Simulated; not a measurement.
# Ba on Al(100), ontop start, 2x2 cell: photoemission fingerprints

Aim: how the adsorbate changes the work function, the valence spectrum and the core levels in Ba on Al(100), ontop start, 2x2 cell. Spin–orbit coupling is left out of the bands throughout.

Method: DFT, PBE, plane-wave PAW, default files, scalar-relativistic.

### Step 1. Set-up

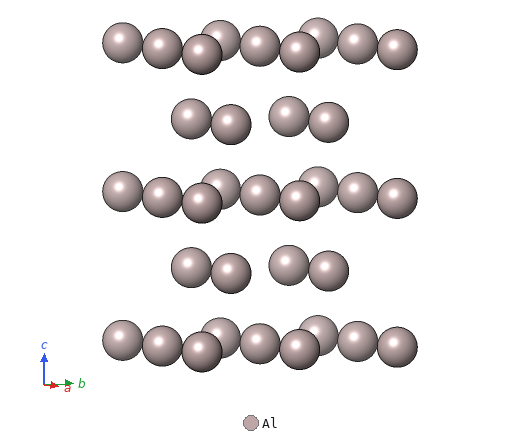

The starting structure, seen from the side, with the c axis up (aluminium light grey). 2×2×1 cells are drawn. Some periodic images of atoms are drawn too.

The cell holds 5 atoms: 5 Al. Cell: a = 2.857 Å, b = 2.857 Å, c = 23.080 Å, α = 90.0°, β = 90.0°, γ = 90.0°. It derives from Al. Vacuum lies along c.

### Step 2. The clean face

The clean face is the reference for what the added atoms change.

input.yaml

```yaml
crystal:
  lattice:
    - [2.856711396, 0.0, 0.0]
    - [0.0, 2.856711396, 0.0]
    - [0.0, 0.0, 23.08]
  atoms:
    - { symbol: Al, position: [0.0, 0.0, 0.675043328] }
    - { symbol: Al, position: [0.5, 0.5, 0.587521664] }
    - { symbol: Al, position: [0.0, 0.0, 0.5] }
    - { symbol: Al, position: [0.5, 0.5, 0.412478336] }
    - { symbol: Al, position: [0.0, 0.0, 0.324956672] }
kpoints:
  mp_grid: { grid: [14, 14, 1] }
scf:
  occupations: { method: fermi_dirac, width: 0.05 }
  n_extra_bands: 12
hamiltonian:
  xc: pbe
  pseudopotentials: { kind: paw }
output:
  forces: true
  write_potential: true
  volumetric_format: []
  dos:
    projected: true
    de: 0.05
    e_range: [-30, 12]
    method: { smearing: { sigma: 0.1, scheme: gaussian } }
efield:
  axis: 3
  dipole_correction: true
relax:
  f_tol: 0.03
  max_steps: 50
  constraints: [{ sites: [2, 3, 4] }]
```

Command:

```console
> dft run input.yaml --threads 4 --pin off --max-ram 12288MiB --backend cpu --events-out ev --progress --plain --runs-dir out
```

Numbers of over 12 decimals in the logs are rounded to 6 here.

The log of the run:

```text
scf.n_extra_bands = 12 over 8 filled bands (N_el = 15.0): the run solves 20 bands
Engine: dft, x86_64-unknown-linux-gnu
Pseudopotentials: kind: paw
Pseudopotential: Al, paw, valence charge 3, recommended cutoff 420 eV (normal), Al.paw
Functional definition: PBE
  parameter kappa = 0.804
  parameter beta = 0.066725
  exchange = pbe_x(kappa = kappa, mu = beta*pi^2/3)
  correlation = pbe_c(beta = beta)
Crystal: 5 atoms, lattice volume = 188.351 Å³
Basis set: ecut = 420 eV, 3697 PW (Γ), exchange–correlation on 40×40×320 points (8 copies of the dense FFT grid, shifted against one another)
Bands: 20, of which v1, the nominal top of the filled ones, is band 8 counted from 1 (7 counted from 0)
Symmetry: 8 space group operations
k-points: 36 of 196
Non-local potential: Al, projectors of the file, l = 0: 2, l = 1: 2, l = 2: 1
PAW form: soft (Blöchl's): semilocal exchange-correlation on the pseudo side does not see the compensation charge
PAW one-centre angular grid: Al, 110 points (default); XC on 64 Gauss nodes
Initial density: superposition of atomic densities (neutral atoms: chi_scale 0, normalization atom), corrected by the library's trained network
Initial wavefunctions: pseudopotential atomic-orbital guess
Functional: x = pbe(κ = 0.804, μ = 0.219515), c = pbe(β = 0.066725)
SCF iter   1: F=—  HF=-2686.563467 eV  |F-HF|=—  |Δ(HF+E_count)|=         —  Δρ=1.00e-3  dr2=5.78e-3  ethr=1.77e-3  p=0.000 e·Å  D=1.79e-14 V/Å  ΔV_dip=-0.00 eV  dr2_dipole=6.12e-7  V_vac-E_F(+/−)=4.17/4.17 eV  ⟨swp⟩=9.0  Hψ=5499  notcnv=0  defer=48
efield: sawtooth ramp at fractional position 0.9500 (placed from the atoms, in the widest stretch of the axis that holds none; the zero of the levels goes with the place), width 0.1000; the density the first Hamiltonian is built on has a dipole p = 0.000 e·Å; the dipole correction subtracts the counter field D = 1.79e-14 V/Å, which shifts the + side's vacuum level by -0.00 eV against the − side's; the planar-averaged density in the ramp window peaks in size at 1.2e-4 e/Å³
preconditioner: auto → LDOS  [metal: Δε(μ)=0.010 eV  Ē_g=8.641 eV  σ=0.050 eV  W_gap=0.05  n_scr=12 (ndim 8)  ℏωp=10.5 eV  f_vac=0.443  D(μ)=3.04/eV (n_scr^D=12)  β→1.0]
SCF iter   2: F=—  HF=-2686.563273 eV  |F-HF|=—  |Δ(HF+E_count)|=   1.95e-4  Δρ=3.86e-4  dr2=6.46e-4  ethr=3.85e-5  p=-0.000 e·Å  D=-7.04e-7 V/Å  ΔV_dip=0.00 eV  dr2_dipole=4.81e-7  V_vac-E_F(+/−)=4.29/4.29 eV  ⟨swp⟩=2.9  Hψ=1506  notcnv=0  defer=140
SCF iter   3: F=—  HF=-2686.563384 eV  |F-HF|=—  |Δ(HF+E_count)|=   1.11e-4  Δρ=1.05e-4  dr2=1.30e-4  ethr=4.31e-6  p=-0.000 e·Å  D=-2.58e-6 V/Å  ΔV_dip=0.00 eV  dr2_dipole=2.83e-8  V_vac-E_F(+/−)=4.29/4.29 eV  ⟨swp⟩=2.5  Hψ=892  notcnv=0  defer=140
iter 4 did not close the SCF: its close was put off for the readings that it lacked (scf_convergence_deferred on its scf_iter line)
SCF iter   4: F=-2686.563384 eV  HF=-2686.563380 eV  |F-HF|=4.02e-6  |Δ(HF+E_count)|=   3.75e-6  Δρ=3.29e-5  dr2=3.48e-6  ethr=8.69e-7  p=0.000 e·Å  D=7.80e-7 V/Å  ΔV_dip=-0.00 eV  dr2_dipole=1.31e-9  V_vac-E_F(+/−)=4.28/4.28 eV  ⟨swp⟩=2.3  Hψ=771  notcnv=0  defer=139
iter 5 did not close the SCF: its close was put off for the readings that it lacked (scf_convergence_deferred on its scf_iter line)
SCF iter   5: F=-2686.563385 eV  HF=-2686.563385 eV  |F-HF|=2.34e-7  |Δ(HF+E_count)|=   4.92e-6  Δρ=6.50e-6  dr2=1.37e-7  ethr=2.32e-8  p=0.000 e·Å  D=6.72e-8 V/Å  ΔV_dip=-0.00 eV  dr2_dipole=1.14e-10  V_vac-E_F(+/−)=4.28/4.28 eV  ⟨swp⟩=2.5  Hψ=993  notcnv=0  defer=139
SCF iter   6: F=-2686.563385 eV  HF=-2686.563385 eV  |F-HF|=5.95e-9  |Δ(HF+E_count)|=   2.63e-7  Δρ=1.50e-6  dr2=1.34e-8  ethr=9.15e-10  p=0.000 e·Å  D=3.14e-7 V/Å  ΔV_dip=-0.00 eV  dr2_dipole=5.64e-11  V_vac-E_F(+/−)=4.28/4.28 eV  ⟨swp⟩=13.4  Hψ=5204  notcnv=0
SCF 1 converged in 6 iterations: F = -2686.563385 eV  dr2 = 1.34e-8
  greatest PAW one-centre occupation: 0.476 electrons in one spin orbital (limit 2), on the Al atom at site 4 (counted from 0), in its partial waves of l = 0
relax step   1: F+E_penalty+E_count = -2686.56338523 eV  Δ(F+E_penalty+E_count) = +0.000e0 eV  max|allowed force component| = 7.741e-2 eV/Å  Δτ_max = 0.0000 Å  (6 SCF iters, dr2 threshold 2.25e-5 eV, accepted)
Initial density: handed on by an earlier stage of this run
Initial wavefunctions: those handed on with the density
iter 1 solved again at ethr=1.84e-4 eV; its pass at ethr=3.10e-3 eV (dr2=2.76e-2 eV) is discarded
SCF iter   1: F=—  HF=-2686.567429 eV  |F-HF|=—  |Δ(HF+E_count)|=         —  Δρ=9.74e-4  dr2=2.57e-2  ethr=1.84e-4  p=0.000 e·Å  D=3.10e-7 V/Å  ΔV_dip=-0.00 eV  dr2_dipole=6.62e-5  V_vac-E_F(+/−)=4.27/4.27 eV  ⟨swp⟩=2.0  Hψ=3077  notcnv=0  defer=165
efield: sawtooth ramp at fractional position 0.9500 (handed on by an earlier solve), width 0.1000; the density the first Hamiltonian is built on has a dipole p = 0.000 e·Å; the dipole correction subtracts the counter field D = 3.10e-7 V/Å, which shifts the + side's vacuum level by -0.00 eV against the − side's; the planar-averaged density in the ramp window peaks in size at 1.2e-6 e/Å³
preconditioner: auto → LDOS  [metal: Δε(μ)=0.017 eV  Ē_g=8.573 eV  σ=0.050 eV  W_gap=0.08  n_scr=12 (ndim 8)  ℏωp=10.5 eV  f_vac=0.437  D(μ)=3.34/eV (n_scr^D=12)  β→1.0]
SCF iter   2: F=—  HF=-2686.565454 eV  |F-HF|=—  |Δ(HF+E_count)|=   1.97e-3  Δρ=3.57e-4  dr2=1.93e-3  ethr=1.71e-4  p=0.000 e·Å  D=4.79e-4 V/Å  ΔV_dip=-0.01 eV  dr2_dipole=1.66e-4  V_vac-E_F(+/−)=4.28/4.29 eV  ⟨swp⟩=1.7  Hψ=616  notcnv=0  defer=165
SCF iter   3: F=—  HF=-2686.565228 eV  |F-HF|=—  |Δ(HF+E_count)|=   2.26e-4  Δρ=1.48e-4  dr2=2.77e-4  ethr=1.29e-5  p=0.001 e·Å  D=7.01e-4 V/Å  ΔV_dip=-0.02 eV  dr2_dipole=1.55e-5  V_vac-E_F(+/−)=4.27/4.29 eV  ⟨swp⟩=2.0  Hψ=888  notcnv=0  defer=165
SCF iter   4: F=—  HF=-2686.565211 eV  |F-HF|=—  |Δ(HF+E_count)|=   1.73e-5  Δρ=2.12e-5  dr2=3.01e-6  ethr=1.85e-6  p=0.001 e·Å  D=6.05e-4 V/Å  ΔV_dip=-0.01 eV  dr2_dipole=4.40e-8  V_vac-E_F(+/−)=4.27/4.29 eV  ⟨swp⟩=1.6  Hψ=613  notcnv=0  defer=165
SCF iter   5: F=—  HF=-2686.565542 eV  |F-HF|=—  |Δ(HF+E_count)|=   3.31e-4  Δρ=7.79e-6  dr2=4.04e-7  ethr=2.01e-8  p=0.001 e·Å  D=6.04e-4 V/Å  ΔV_dip=-0.01 eV  dr2_dipole=4.14e-8  V_vac-E_F(+/−)=4.27/4.29 eV  ⟨swp⟩=2.1  Hψ=932  notcnv=0  defer=165
SCF iter   6: F=-2686.565542 eV  HF=-2686.565542 eV  |F-HF|=7.32e-9  |Δ(HF+E_count)|=   1.49e-8  Δρ=1.95e-6  dr2=2.69e-8  ethr=6.67e-10  p=0.001 e·Å  D=6.12e-4 V/Å  ΔV_dip=-0.01 eV  dr2_dipole=1.06e-8  V_vac-E_F(+/−)=4.27/4.29 eV  ⟨swp⟩=15.1  Hψ=4861  notcnv=0
SCF 2 converged in 6 iterations: F = -2686.565542 eV  dr2 = 2.69e-8
  greatest PAW one-centre occupation: 0.477 electrons in one spin orbital (limit 2), on the Al atom at site 0 (counted from 0), in its partial waves of l = 0
relax step   2: F+E_penalty+E_count = -2686.56554158 eV  Δ(F+E_penalty+E_count) = -2.156e-3 eV  max|allowed force component| = 2.182e-2 eV/Å  Δτ_max = 0.0635 Å  (6 SCF iters, accepted)
NSCF: frozen V_eff on 36 k-points
the band table was solved once a step of the walk had ended and its energy, with any forces and stress, was formed, with the checks that follow a solve (6160 applications of the Hamiltonian). They found nothing against the state; the energy, forces and stress were not computed again (output.eigenvalues in the input reference)
WARN: The input density's exchange-correlation potential varies sharply where the density is thin. Do not read a vacuum level from v_tot or v_xc, or from such a field of the output density. On a cell that repeats whose density bears no net charge and no dipole along the vacuum's axis use v_es (v_loc + v_h of the components); under efield.dipole_correction with no amplitude use v_es + v_field, which holds any external [...]
SCF converged after 6 iterations
Free energy (F): -2686.565542 eV
Harris-Foulkes:  -2686.565542 eV  (|F-HF|=7.32e-9)
Internal energy: -2686.540505 eV  (E = F + TS)
E sigma→0 (E₀):  -2686.553023 eV
Entropy (-TS):   -0.025036 eV (-5.007 meV/atom)
Fermi energy:    1.121737 eV
Dipole field:    D = 0.000755 V/Å  (p = 0.000786 e·Å, saw-weighted, corrected)
Work function:   Φ+ = 4.2723 eV   Φ− = 4.2897 eV
Levels:          The Fermi level and band energies are counted from a zero that moves with the ramp; work functions are not
--- Per-component energies (eV) ---
  E_band       = -44.783108
  E_kinetic    = 108.490489
  E_local      = -2947.065142  (includes V_loc(G=0)·N_el)
  E_nonlocal   = 52.319272
  E_hartree    = 1450.174418
  E_xc         = -195.653782
  E_vxc        = -140.717444  (∫ρ·V_xc dr)
  E_paw        = -2336.479909  (= ΣΔE_a)
  E_vpaw       = -18.155421  (= ΣTr[D̂ρ^β])
  E_aug_tail   = -0.000011  (compensation charges beyond the density's cutoff)
  E_efield     = 0.000000  (sawtooth field / dipole correction)
  E_vefield    = -0.000208  (∫n·V_field dr)
  E_ewald      = 1181.674159
  E_smearing   = -0.025036  (= −TS)
  E_closure    = 0.000000  (closes the sum)
  Σ components = -2686.565542   (vs F -2686.565542, Δ=0.00e0)
--- Forces (eV/Å), atoms counted from 1 ---
  atom   1  Al    -0.00000000     0.00000000    -0.01418725
  atom   2  Al     0.00000000     0.00000000     0.02182274
  atom   3  Al     0.00000000     0.00000000     0.08292747
  atom   4  Al    -0.00000000    -0.00000000    -0.00649646
  atom   5  Al    -0.00000000    -0.00000000    -0.08409896
  max |Σ_I F_I| component: 3.25e-5 eV/Å
--- Band table (eV; the first three rows and the last of 36) ---
  k-point 0: bands = [... 4 lower, -2.8504, -0.9852, 2.0760, 4.1664, 5.0401, 6.1710, 6.3111, 6.7111, ... 8 higher]
  k-point 1: bands = [... 4 lower, -2.7607, -0.8995, 2.1603, 4.2520, 5.0173, 5.1425, 5.8641, 6.2814, ... 8 higher]
  k-point 2: bands = [... 4 lower, -2.4922, -0.6429, 2.3760, 3.0957, 3.8695, 4.5609, 5.2711, 5.4119, ... 8 higher]
  k-point 35: bands = [... 4 lower, -0.1533, -0.0682, 0.6085, 0.7750, 0.7750, 1.0606, 2.1221, 2.4564, ... 8 higher]
--- Relaxed structure (2 steps of the walk, 2 accepted, 0 SCFs on fresh bases) ---
  F+E_penalty+E_count = -2686.56554158 eV   max|allowed force component| = 2.182e-2 eV/Å
  atoms:
    - { symbol: Al, position: [4.3180449520819856e-18, 0.0, 0.677794] }
    - { symbol: Al, position: [0.5, 0.5, 0.588761] }
    - { symbol: Al, position: [0.0, 0.0, 0.500000] }
    - { symbol: Al, position: [0.5, 0.5, 0.412478] }
    - { symbol: Al, position: [0.0, 0.0, 0.324957] }
```

It took 5 s on 4 threads of Intel Xeon 6975P-C (Granite Rapids), shared host; peak memory 0.54 GiB; 18 s of CPU time.

Relaxation path:

| step | energy less that of the first step (eV) | largest force component (eV/Å) |
| --- | --- | --- |
| 1 | 0.0000 | 0.0774 |
| 2 | -0.0022 | 0.0218 |

The run keeps the 8 symmetry operations that it works with, so distortions that break them were not tested.

The atoms that moved most (Å):

| atom | dx | dy | dz | length |
| --- | --- | --- | --- | --- |
| Al1 | 0.000 | 0.000 | 0.063 | 0.063 |
| Al2 | 0.000 | 0.000 | 0.029 | 0.029 |

The relaxed structure:

```cif
data_structure
_symmetry_space_group_name_H-M 'P 1'
_symmetry_Int_Tables_number 1
_cell_length_a 2.8567
_cell_length_b 2.8567
_cell_length_c 23.0800
_cell_angle_alpha 90.000
_cell_angle_beta 90.000
_cell_angle_gamma 90.000
_cell_volume 188.35
loop_
_atom_site_label
_atom_site_type_symbol
_atom_site_fract_x
_atom_site_fract_y
_atom_site_fract_z
_atom_site_occupancy
Al1 Al 0.00000 0.00000 0.67779 1
Al2 Al 0.50000 0.50000 0.58876 1
Al3 Al 0.00000 0.00000 0.50000 1
Al4 Al 0.50000 0.50000 0.41248 1
Al5 Al 0.00000 0.00000 0.32496 1
```

This step gave:

```
free energy                                    : -2686.5655 eV
energy at zero smearing                        : -2686.5530 eV
smearing term TS                               : 0.02504 eV
Fermi energy                                   : 1.122 eV
symmetry operations                            : 8
zero of energy                                 : Fermi level
share of occupied states in no projected shell : 0.015 of the occupied states in the window
DOS at the Fermi level                         : 3.269 states/eV/cell
work function, upper face                      : 4.274 eV
work function, lower face                      : 4.288 eV
```

The planar mean, electrostatic potential oscillates, so the rows of the table below give means over windows of 2.02 Å about each position, cut where the curve ends. Its maxima inside the range that stand out by 2 % of the span (Å: eV): 8.5: -2.07, 10.5: -2.07, 12.5: -1.86, 14.6: -1.86. Its minima: 7.5: -5.87, 9.5: -6.07, 11.5: -6.08, 13.6: -6.05, 15.6: -5.87.

From the Fermi level. Table of planar mean, electrostatic potential by z; means over each step:

| z (Å) | planar mean, electrostatic potential (eV) |
| --- | --- |
| 1.01 | 4.29 |
| 3.03 | 4.29 |
| 5.05 | 4.03 |
| 7.07 | -3.08 |
| 9.09 | -4.63 |
| 11.11 | -4.64 |
| 13.13 | -4.53 |
| 15.15 | -4.38 |
| 17.17 | 2.00 |
| 19.19 | 4.26 |
| 21.21 | 4.27 |

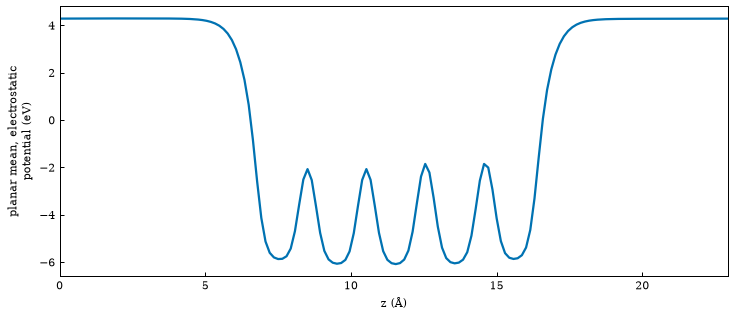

Planar mean, electrostatic potential against z.

Recipe: projected DOS times atomic cross section and asymmetry factor (linear light, 0° from the polarisation), occupied states only, Fermi edge at 300 K, a Lorentzian width of 0.05 eV growing by 0.05 eV per eV of binding energy, and a resolution of 0.2 eV. Each atom is damped by exp[−depth/(λ cos θ)], θ = 45° from the normal, λ from the universal curve. Curves are cut 10 eV under the photon energy, above any shell that the free atom's threshold puts out of reach, or at the lower edge of the window: 11.2 eV at 21.2 eV, 12.5 eV at 60 eV, 12.5 eV at 1253.6 eV, 12.5 eV at 1486.7 eV and 12.5 eV at 9251.7 eV. Matrix elements of the solid and inelastic losses aren't modelled, nor non-dipole terms, which matter above 3 keV.

Share of each shell in the spectrum's area (%), by photon energy:

| shell | 21.2 eV | 60 eV | 1253.6 eV | 1486.7 eV | 9251.7 eV |
| --- | --- | --- | --- | --- | --- |
| Al 3s | 81.8 | 45.8 | 84.9 | 87.3 | 98.3 |
| Al 3p | 18.2 | 54.2 | 15.1 | 12.7 | 1.7 |

At the Fermi level the DOS is 3.27 states/eV a cell, and on the broadened curves Al 3p holds 72 % of the total there.

(Part 1 of 5 ends here.)

[Logs are printed without paths, hosts, clocks, repeated set-up lines and the standing remarks that a program may print on its own settings, such as how far it seeks lower states.]

[Hosts, paths, dates, database ids (printed as entryN), source tags and the programs' standing remarks are cut or masked in the printed files.]

[Maps of the electrostatic potential energy from the program leave out the sawtooth potential of an applied field or a dipole correction, so their vacuum need not be flat; work functions include it.]
